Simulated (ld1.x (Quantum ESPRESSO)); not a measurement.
# A PAW potential for neodymium, from input to tests

Aim: build the potential from the settings below, then test how well it stands in for the atom: other configurations, scattering, ghost states and the plane-wave cutoff that it needs.

Method: ld1.x (Quantum ESPRESSO) 7.5, LDA (PW92), scalar-relativistic.

### 1 Settings

The settings as typed:

```
element                 : neodymium (Nd, Z = 60)
type                    : PAW
frozen core             : [Kr] 4d10
valence charge          : 14
reference configuration : 4f3 5s2 5p6 5d1 6s2 6p0
partial waves           : 5s (bound): rcut 1.90, rcutus 2.10 bohr; 6s (bound): rcut 1.90, rcutus 2.10 bohr; 5p (bound): rcut 2.35, rcutus 2.60 bohr; 6p (bound, empty): rcut 2.35, rcutus 2.60 bohr; 5d (bound): rcut 2.40, rcutus 2.80 bohr; 5d channel at 0.75 Ry: rcut 2.40, rcutus 2.80 bohr; 4f (bound): rcut 1.35, rcutus 1.70 bohr; 4f channel at 1.1 Ry: rcut 1.35, rcutus 1.70 bohr
local potential         : all-electron potential smoothed inside 2.15 bohr (lloc = -2)
core correction         : a·sin(br)/r model core inside 0.90 bohr
augmentation charge     : GAUSS, radius 1.15 bohr
```

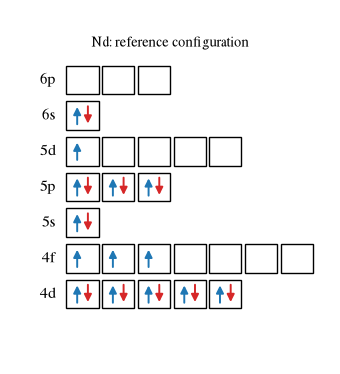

The outer shells as boxes. The arrows follow Hund's rule for the drawing; the calculation itself is spin-unpolarised.

### 2 Generation

Contents of Nd.in:

```
 &input
   title='Nd', zed=60., rel=1, dft='PW', iswitch=3,
   config='[Xe] 4f3 5d1 6s2 6p0',
   nld=4, rlderiv=3.05, eminld=-5.0, emaxld=5.0, deld=0.02
 /
 &inputp
   pseudotype=3, lpaw=.true., tm=.true., lloc=-2, rcloc=2.15,
   nlcc=.true., rcore=0.90,
   which_augfun='GAUSS', rmatch_augfun=1.15,
   file_pseudopw='Nd.UPF', file_wfcaegen='ae.wfc', file_wfcncgen='nc.wfc', file_beta='beta', file_chi='chi', file_wfcusgen='us.wfc'
 /
8
5S  1  0   2.00   0.00  1.90  2.10  0.0
6S  2  0   2.00   0.00  1.90  2.10  0.0
5P  2  1   6.00   0.00  2.35  2.60  0.0
6P  3  1   0.00   0.00  2.35  2.60  0.0
5D  3  2   1.00   0.00  2.40  2.80  0.0
5D  3  2   0.00   0.75  2.40  2.80  0.0
4F  4  3   3.00   0.00  1.35  1.70  0.0
4F  4  3   0.00   1.10  1.35  1.70  0.0
 &test
   configts(1)='4f3 5s2 5p6 5d1 6s2 6p0'
 /
```

Run with:

```sh
$ ld1.x < Nd.in > Nd.out
```

The output, Nd.out (without the banner and most projector matrices):

```text
     Program LD1 v.7.5
     --------------------------- All-electron run ----------------------------

     Nd
     scalar relativistic calculation

     atomic number is 60.00
     dft =PW   lsd =0 sic =0 latt =0  beta=0.20 tr2=1.0E-14
     Exchange-correlation= PW
                           (   1   4   0   0   0   0   0)
     mesh =1257 r(mesh) = 100.04854 a.u. xmin = -7.00 dx = 0.01250
     1 Ry =  13.60569312 eV, c = 137.03599908

     n l     nl                  e(Ry)          e(Ha)          e(eV)
     1 0     1S 1( 2.00)     -3187.3737     -1593.6868    -43366.4278
     2 0     2S 1( 2.00)      -516.0235      -258.0118     -7020.8580
     2 1     2P 1( 6.00)      -461.5545      -230.7773     -6279.7695
     3 0     3S 1( 2.00)      -112.3572       -56.1786     -1528.6971
     3 1     3P 1( 6.00)       -95.1790       -47.5895     -1294.9765
     4 0     4S 1( 2.00)       -22.7110       -11.3555      -308.9992
     4 1     4P 1( 6.00)       -17.0691        -8.5346      -232.2375
     3 2     3D 1(10.00)       -71.2850       -35.6425      -969.8817
     5 0     5S 1( 2.00)        -3.2217        -1.6109       -43.8337
     5 1     5P 1( 6.00)        -1.8196        -0.9098       -24.7572
     4 2     4D 1(10.00)        -9.0435        -4.5217      -123.0425
     4 3     4F 1( 3.00)        -0.5237        -0.2618        -7.1249
     5 2     5D 1( 1.00)        -0.2249        -0.1124        -3.0596
     6 0     6S 1( 2.00)        -0.2947        -0.1473        -4.0091
     6 1     6P 1( 0.00)        -0.1031        -0.0516        -1.4030

     final scf error:  8.8E-15 reached in  34 iterations

     Etot =  -19234.054740 Ry,   -9617.027370 Ha, -261692.646307 eV

     Ekin =   20467.455295 Ry,   10233.727648 Ha,  278473.915753 eV
     Encl =  -46703.443646 Ry,  -23351.721823 Ha, -635432.722032 eV
     Eh   =    7431.700253 Ry,    3715.850127 Ha,  101113.433025 eV
     Exc  =    -429.766643 Ry,    -214.883321 Ha,   -5847.273053 eV

     normalization and overlap integrals

     s(1S/1S) =  1.000000  <r> =   0.0236  <r2> =    0.0008  r(max) =   0.0151
     s(2S/2S) =  1.000000  <r> =   0.1010  <r2> =    0.0120  r(max) =   0.0857
     s(2P/2P) =  1.000000  <r> =   0.0888  <r2> =    0.0096  r(max) =   0.0693
     s(3S/3S) =  1.000000  <r> =   0.2667  <r2> =    0.0812  r(max) =   0.2449
     s(3P/3P) =  1.000000  <r> =   0.2648  <r2> =    0.0812  r(max) =   0.2389
     s(4S/4S) =  1.000000  <r> =   0.6067  <r2> =    0.4154  r(max) =   0.5659
     s(4P/4P) =  1.000000  <r> =   0.6420  <r2> =    0.4687  r(max) =   0.5875
     s(3D/3D) =  1.000000  <r> =   0.2419  <r2> =    0.0689  r(max) =   0.1956
     s(5S/5S) =  1.000000  <r> =   1.4461  <r2> =    2.3517  r(max) =   1.3076
     s(5P/5P) =  1.000000  <r> =   1.6845  <r2> =    3.2223  r(max) =   1.4632
     s(4D/4D) =  1.000000  <r> =   0.7036  <r2> =    0.5743  r(max) =   0.6176
     s(4F/4F) =  1.000000  <r> =   0.9984  <r2> =    1.3166  r(max) =   0.6493
     s(5D/5D) =  1.000000  <r> =   2.8810  <r2> =   10.0969  r(max) =   2.1026
     s(6S/6S) =  1.000000  <r> =   4.1717  <r2> =   19.7348  r(max) =   3.5543
     s(6P/6P) =  1.000000  <r> =   5.7189  <r2> =   37.4933  r(max) =   4.7382

     ------------------------ End of All-electron run ------------------------

     --------------------- Generating PAW atomic setup --------------------

      Generating local potential from pseudized AE potential:
      Matching radius rcloc =   2.1500
      Enforcing V''(0)=0 (lloc=-2)

      Local pseudo, rcloc= 2.129 Estimated cut-off energy=     7.03 Ry

      Computing core charge for nlcc:

       r > 0.91 : true rho core
       r < 0.91 : rho core = a sin(br)/r    a=  33.13  b=   2.91

      Integrated core pseudo-charge :  13.84
      Wfc-us  5S rcutus= 2.076  Estimated cut-off energy=    12.43 Ry
      Wfc-us  6S rcutus= 2.076  Estimated cut-off energy=    24.04 Ry
      Wfc-us  5P rcutus= 2.600  Estimated cut-off energy=    12.60 Ry
      Wfc-us  6P rcutus= 2.600  Estimated cut-off energy=    23.16 Ry
      Wfc-us  5D rcutus= 2.803  Estimated cut-off energy=    14.51 Ry
      Wfc-us  5D rcutus= 2.803  Estimated cut-off energy=    20.78 Ry
      Wfc-us  4F rcutus= 1.700  Estimated cut-off energy=    55.31 Ry
      Wfc-us  4F rcutus= 1.700  Estimated cut-off energy=    93.82 Ry

     Required augmentation: GAUSS   radius:    1.150000
     Message from routine us2paw:
     GAUSS augmentation functions are ususally harder than BESSEL; use BESSEL instead unless you have discontinuity in local potential

     Estimated PAW energy = -522.965956 Ryd

     The PAW screened D coefficients
     2.85191     0.97691     0.00000     0.00000     0.00000     0.00000
     0.00000     0.00000
     0.97691     0.31467     0.00000     0.00000     0.00000     0.00000
     0.00000     0.00000
     0.00000     0.00000    -0.29056     0.18672     0.00000     0.00000
     0.00000     0.00000
     0.00000     0.00000     0.18672    -0.00279     0.00000     0.00000
     0.00000     0.00000
     0.00000     0.00000     0.00000     0.00000    -0.04152    -0.01992
     0.00000     0.00000
     0.00000     0.00000     0.00000     0.00000    -0.01992    -0.01448
     0.00000     0.00000
     0.00000     0.00000     0.00000     0.00000     0.00000     0.00000
    -2.53196    -2.91747
     0.00000     0.00000     0.00000     0.00000     0.00000     0.00000
    -2.91747    -8.85138

     The PAW descreened D coefficients (US)
    -2.08357    -0.79471     0.00000     0.00000     0.00000     0.00000
     0.00000     0.00000
    -0.79471    -0.34549     0.00000     0.00000     0.00000     0.00000
     0.00000     0.00000
     0.00000     0.00000     0.17096    -0.72439     0.00000     0.00000
     0.00000     0.00000
     0.00000     0.00000    -0.72439    -0.67018     0.00000     0.00000
     0.00000     0.00000
     0.00000     0.00000     0.00000     0.00000     0.23896     0.18683
     0.00000     0.00000
     0.00000     0.00000     0.00000     0.00000     0.18683     0.12523
     0.00000     0.00000
     0.00000     0.00000     0.00000     0.00000     0.00000     0.00000
     1.44023    -1.82811
     0.00000     0.00000     0.00000     0.00000     0.00000     0.00000
    -1.82811   -10.00428

     ------------------- End of pseudopotential generation -------------------

     [... the all-electron block is printed once more ...]


     Computing logarithmic derivative in   3.04021
     Computing logarithmic derivative in   3.04021
     Computing the partial wave expansion
     R is outside the sphere for l=    0 j= 0.00
     R is outside the sphere for l=    0 j= 0.00
     R is outside the sphere for l=    1 j= 0.00
     R is outside the sphere for l=    1 j= 0.00
     R is outside the sphere for l=    2 j= 0.00
     R is outside the sphere for l=    2 j= 0.00
     R is outside the sphere for l=    3 j= 0.00
     R is outside the sphere for l=    3 j= 0.00

     ---------------------- Testing the pseudopotential ----------------------

     Nd
     scalar relativistic calculation

     atomic number is 60.00   valence charge is 14.00
     dft = SLA  PW   NOGX NOGC   lsd =0 sic =0 latt =0  beta=0.20 tr2=1.0E-14
     mesh =1257 r(mesh) = 100.04854 xmin = -7.00 dx = 0.01250

     n l     nl             e AE (Ry)        e PS (Ry)    De AE-PS (Ry)
     4 3     4F   1( 3.00)       -0.52367       -0.52354       -0.00013
     1 0     5S   1( 2.00)       -3.22172       -3.22169       -0.00003
     2 1     5P   1( 6.00)       -1.81962       -1.81957       -0.00005
     3 2     5D   1( 1.00)       -0.22488       -0.22486       -0.00002
     2 0     6S   1( 2.00)       -0.29467       -0.29466       -0.00000
     3 1     6P   1( 0.00)       -0.10312       -0.10312        0.00000

     eps = 9.4E-16  iter = 10

     Etot =  -19234.054740 Ry,   -9617.027370 Ha, -261692.646307 eV
     Etotps =  -522.965952 Ry,    -261.482976 Ha,   -7115.314262 eV

     Ekin =     216.369973 Ry,     108.184986 Ha,    2943.863450 eV
     Encl =    -407.709166 Ry,    -203.854583 Ha,   -5547.165801 eV
     Ehrt =      98.140135 Ry,      49.070068 Ha,    1335.264566 eV
     Ecxc =    -429.766894 Ry,    -214.883447 Ha,   -5847.276477 eV
     (Ecc =     -31.148416 Ry,     -15.574208 Ha,    -423.795786 eV)

     ---------------------- End of pseudopotential test ----------------------
```

Wall time 2 s (1 thread of Neoverse-V1, shared host). (Generation and the later configuration tests together.)

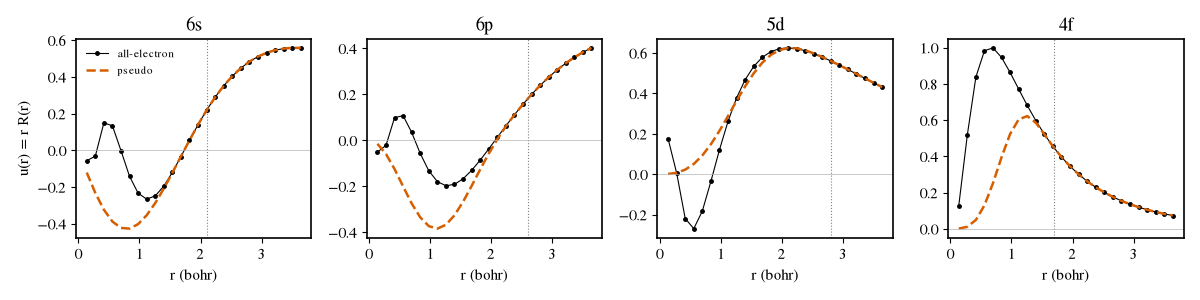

Bound waves of the atom and their pseudo partners (6s, 6p, 5d, 4f), with the matching radii dotted. The curves join 26 sampled radii, too few to resolve the innermost nodes.

### 3 Configuration tests

Contents of Nd.test.in:

```
 &input
   title='Nd', zed=60., rel=1, dft='PW', iswitch=2,
   config='[Xe] 4f3 5d1 6s2 6p0'
 /
 &test
   file_pseudo='Nd.UPF', nconf=10,
   configts(1)='4f3 5s2 5p6 5d1 6s2 6p0',
   configts(2)='4f4 5s2 5p6 5d0 6s2 6p0',
   configts(3)='4f4 5s2 5p6 5d0 6s1 6p0',
   configts(4)='4f4 5s2 5p6 5d0 6s0 6p0',
   configts(5)='4f5 5s2 5p6 5d0 6s0 6p0',
   configts(6)='4f4 5s2 5p6 5d1 6s0 6p0',
   configts(7)='4f4 5s2 5p6 5d1 6s1 6p0',
   configts(8)='4f4 5s2 5p6 5d0 6s0 6p1',
   configts(9)='4f3 5s2 5p6 5d1 6s2 6p0', lsdts(9)=1,
   configts(10)='4f4 5s2 5p6 5d0 6s2 6p0', lsdts(10)=1
 /
```

Run with:

```sh
$ ld1.x < Nd.test.in > Nd.test.out
```

Nd.test.out, the pseudopotential blocks:

```text
     ---------------------- Testing the pseudopotential ----------------------

     Nd
     scalar relativistic calculation

     atomic number is 60.00   valence charge is 14.00
     dft =SLA  PW   NOGX NOGC   lsd =0 sic =0 latt =0  beta=0.20 tr2=1.0E-14
     mesh =1257 r(mesh) = 100.04854 xmin = -7.00 dx = 0.01250

     n l     nl             e AE (Ry)        e PS (Ry)    De AE-PS (Ry)
     4 3     4F   1( 3.00)       -0.52367       -0.52354       -0.00013
     1 0     5S   1( 2.00)       -3.22172       -3.22169       -0.00003
     2 1     5P   1( 6.00)       -1.81962       -1.81957       -0.00005
     3 2     5D   1( 1.00)       -0.22488       -0.22486       -0.00002
     2 0     6S   1( 2.00)       -0.29467       -0.29466       -0.00000
     3 1     6P   1( 0.00)       -0.10312       -0.10312        0.00000

     eps = 9.5E-16  iter = 10

     Etot =  -19234.054740 Ry,   -9617.027370 Ha, -261692.646307 eV
     Etotps =  -522.965952 Ry,    -261.482976 Ha,   -7115.314262 eV

     Ekin =     216.369973 Ry,     108.184986 Ha,    2943.863451 eV
     Encl =    -407.709166 Ry,    -203.854583 Ha,   -5547.165801 eV
     Ehrt =      98.140135 Ry,      49.070068 Ha,    1335.264566 eV
     Ecxc =    -429.766894 Ry,    -214.883447 Ha,   -5847.276477 eV
     (Ecc =     -31.148416 Ry,     -15.574208 Ha,    -423.795786 eV)

     ---------------------- End of pseudopotential test ----------------------
```

9 tests gave no usable energy difference (4f4 5s2 5p6 5d0 6s2 6p0; 4f4 5s2 5p6 5d0 6s1 6p0; 4f4 5s2 5p6 5d0 6s0 6p0; 4f5 5s2 5p6 5d0 6s0 6p0; others); the test run stopped with "negative rho".

### 4 Logarithmic derivatives

Taken from the files of the generation run. The phase is arctan(r·u′/u) with u = r·R, unwrapped, with energies in Ry. A pole is an energy at which the radial function vanishes at the test radius. The pseudo phase is shifted by a multiple of π to meet the all-electron one at the reference energy. Levels narrower than the energy grid can be missing from the poles. The last column is the largest difference on the grid between −1 and +1 Ry.

```tsv
channel	radius (bohr)	reference (Ry)	poles AE	poles PS	window around the reference with phases within 0.05 rad (Ry)	largest difference near zero (rad)
s	3.04	-0.29	-3.16, 2.44	-3.16, 2.34	below 3.6	0.004
p	3.04	-0.10	-1.65, 3.66	-1.65, 2.48	below 0.7	0.141
d	3.04	-0.22	0.51	0.51	the whole range	0.000
f	3.04	-0.52	-0.49, 3.12	-0.49, 3.13	below 5.0	0.001
```

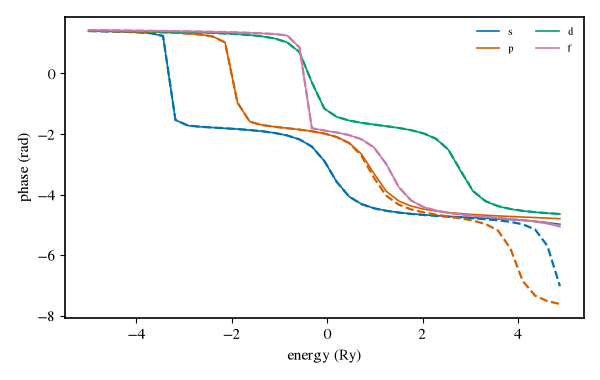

All-electron (solid) and pseudo (dashed) phases against energy.

### 5 Cutoff and ghost test in a Bessel basis

This step uses the generator's waves and projectors in a separate script. Basis: spherical Bessel functions vanishing at 20 bohr, q² up to the cutoff; potential fixed at the reference.

All-electron valence levels (Ry): 5s -3.2217, 6s -0.2947, 5p -1.8196, 6p -0.1031, 5d -0.2249, 4f -0.5237. The lowest levels of each channel (Ry) by cutoff; the last column sums, over occupied levels, occupation times the distance from the level at 400 Ry. A positive value at high cutoff is not a bound level.

```tsv
cutoff (Ry)	s #1	s #2	p #1	p #2	d #1	f #1	Σ f·Δε (mRy)
8	-3.2013	-0.2884	-1.8054	-0.0877	-0.2122	0.0950	2007.8
12	-3.2208	-0.2934	-1.8190	-0.0954	-0.2244	0.0947	1863.9
18	-3.2215	-0.2945	-1.8195	-0.1027	-0.2248	-0.1460	1135.0
21	-3.2216	-0.2946	-1.8196	-0.1030	-0.2248	-0.2910	698.7
30	-3.2217	-0.2947	-1.8196	-0.1031	-0.2249	-0.4839	119.7
40	-3.2217	-0.2947	-1.8196	-0.1031	-0.2249	-0.5176	18.4
45	-3.2218	-0.2947	-1.8196	-0.1031	-0.2249	-0.5221	4.8
50	-3.2218	-0.2947	-1.8196	-0.1031	-0.2249	-0.5229	2.4
55	-3.2218	-0.2947	-1.8196	-0.1031	-0.2249	-0.5230	2.0
70	-3.2218	-0.2947	-1.8196	-0.1031	-0.2249	-0.5234	0.8
90	-3.2218	-0.2947	-1.8196	-0.1031	-0.2249	-0.5236	0.3
400	-3.2218	-0.2947	-1.8196	-0.1031	-0.2249	-0.5237	0.0
```

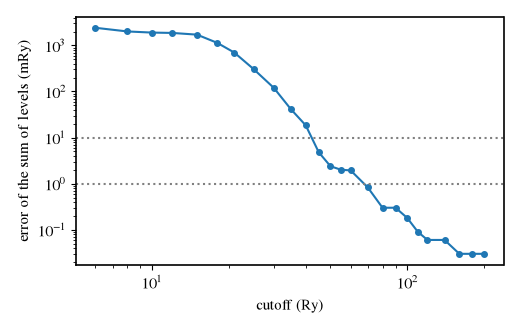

Occupation-weighted error of the valence levels against the cutoff; the dotted lines mark 10 and 1 mRy.

The sum stays within 10 mRy from 45 Ry and within 1 mRy from 70 Ry. The sum leaves out empty levels, which can need more. Ghost test: no level below the all-electron spectrum of its channel (s, p, d, f tested).

### 6 What came out

| quantity | value |
| --- | --- |
| cutoffs for 10 and 1 mRy, occupied levels | 45 Ry and 70 Ry |
| bound ghosts | none found |
| configuration tests | no usable energy difference |
| largest phase difference near zero energy, channels read | 0.141 rad |
| lowest eigenvalue of the overlap (Bessel basis) | 0.083 (p) |

What this shows: The test run broke off, so later configurations gave nothing; no test gave an energy difference. By its cutoff, 45 Ry for the looser tolerance, it is of middling hardness. The slowest occupied level is 4f: taken alone it needs 50 Ry to come within 1 mRy, against 15 Ry for 6s. It is free of bound ghosts as far as tested. Near zero energy the largest phase difference among the channels read is 0.14 rad, in the p channel. These are tests on the free atom; a crystal test is still owed.
